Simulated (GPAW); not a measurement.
# Where the electrons go in SnPd₃

SnPd₃ (space group Pm3̄m, No. 221), a = 4.039 Å. The map shows the electron density less that of free, spherical, neutral atoms set at the same places, in a plane through a Sn atom and its nearest Pd neighbour. It comes from a PBE density from GPAW (a 450 eV cutoff and 6 × 6 × 6 k-points). The geometry is the one relaxed with PBE. Red marks more electrons than in the free atoms, blue fewer; grey discs hide the 0.65 Å about each nucleus in or near the plane. Values under −0.09 e/Å³, found near nuclei, share the last colour.

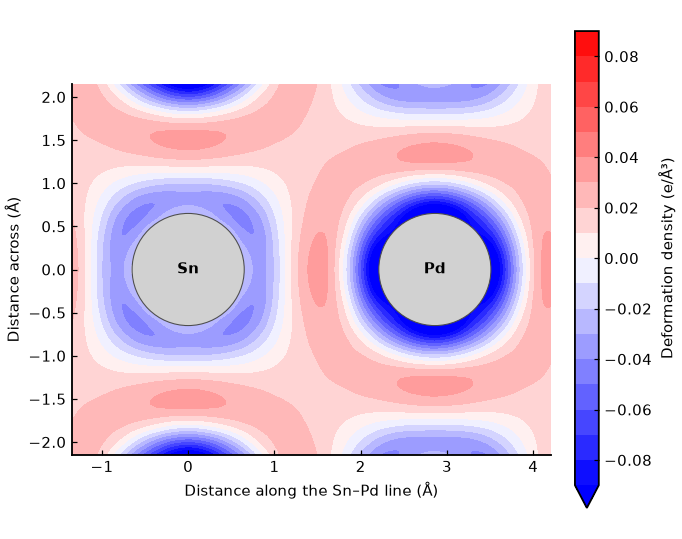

Sn and Pd are 2.86 Å apart, and the deformation density between them is highest about halfway, at 0.038 e/Å³. There is no strong ridge between the nuclei, as is usual for metals, whose bonding electrons are spread over the whole crystal. The structure is taken as given: this run doesn't tell whether it is the form that the compound takes at room conditions.

Unless a measurement is named, the values are calculated.

The run (GPAW, SCF and density, PBE, SnPd3, 4 atoms, k-mesh 6×6×6, cutoff 450 eV) took 18 s on 4 MPI ranks of Arm Neoverse N1, shared host.
